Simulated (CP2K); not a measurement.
# Ethynylcyclopropane: C 1s absorption

The C K edge of one free molecule of ethynylcyclopropane (C₅H₆), computed by linear-response time-dependent DFT in CP2K (PBE with 45 % exact exchange, aug-cc-pVDZ basis) at a relaxed geometry; the core level is corrected by the GW2X method. Each line is drawn as a Gaussian of 0.5 eV full width. Dashed lines mark the ionisation thresholds.

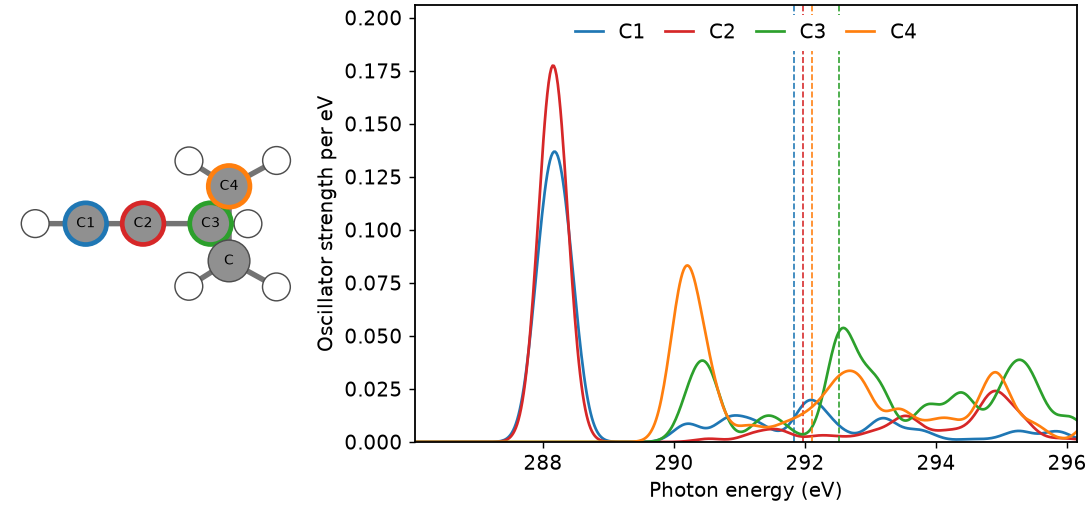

The first maxima lie at 288.2 eV for C2 (bonded to two C), 288.2 eV for C1 (bonded to C and H), 290.2 eV for C4 (bonded to two C and two H) and 290.4 eV for C3 (bonded to three C and H). The level of C3 is the deepest: its ionisation energy, 292.5 eV, exceeds that of C1 by 0.7 eV. C4 stands for two atoms with the same bonds; the curves are for one atom. C 1s lines computed in this way lie anywhere from about right to 2.5 eV too high, depending on the molecule; vibrations are left out. Past the threshold the finite basis replaces the continuum by separate lines, which shouldn't be read one by one.

The run (CP2K, core-level spectrum, PBEh(45%), all-electron, C5H6, 11 atoms, basis aug-cc-pVDZ) took 35 s on 2 threads of Arm Neoverse V1, shared host.
